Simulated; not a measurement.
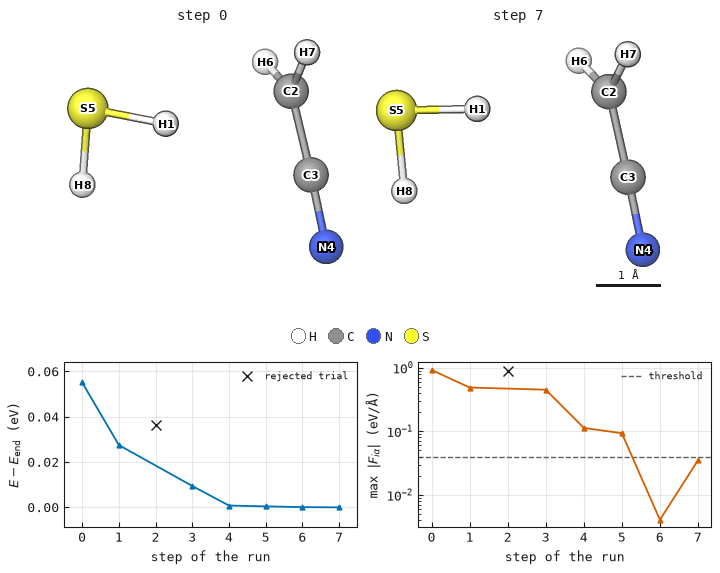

First and last geometry of a constrained relaxation of C₂H₄NS (multiplicity 2), with the history of the run. The picture is a ball-and-stick view, seen face on.

The reaction that was planned forms H1–S5 and breaks H1–C2 (atoms numbered from 1 in input order).

These are results of an electronic-structure code, UKS PBE0-D4/def2-SVP, not measurements. Settings: held fixed: the distance between atoms 1 (H) and 5 (S), the distance between atoms 1 (H) and 2 (C), counting from 1; force threshold 0.04 eV/Å; at most 150 steps.

> Did the run converge, and what did it change?

It converged. The energy falls by 0.055 eV in 6 accepted moves (7 points after the start). Largest force component left free by the constraints: 0.92 eV/Å at the start, 0.035 eV/Å at the end. The line search rejected the trial step at point 2 of the run, counted from 0. The atom that moves furthest after the best rigid fit is H1 (0.26 Å). By element the largest moves are H 0.26 Å, S 0.12 Å, N 0.08 Å, C 0.04 Å. Some distances before and after: C2–C3 1.358 → 1.386 Å, S5–H8 1.327 → 1.351 Å, C2–H6 1.075 → 1.092 Å, C3–N4 1.162 → 1.172 Å.

Limits of the set-up: the start holds two separate molecules, 2.3 Å apart at their closest, whose relative position is a soft coordinate.

Cost: the PBE0-D4/def2-SVP run behind this (8 atoms in its input) took 13 s of wall time on 4 threads of Arm Neoverse V1. The command was `dft run in.yaml --threads 4 --pin off --events-out ev --progress --plain --max-ram 9574MiB`. The host was shared, so the time is rough. The program was a development build.
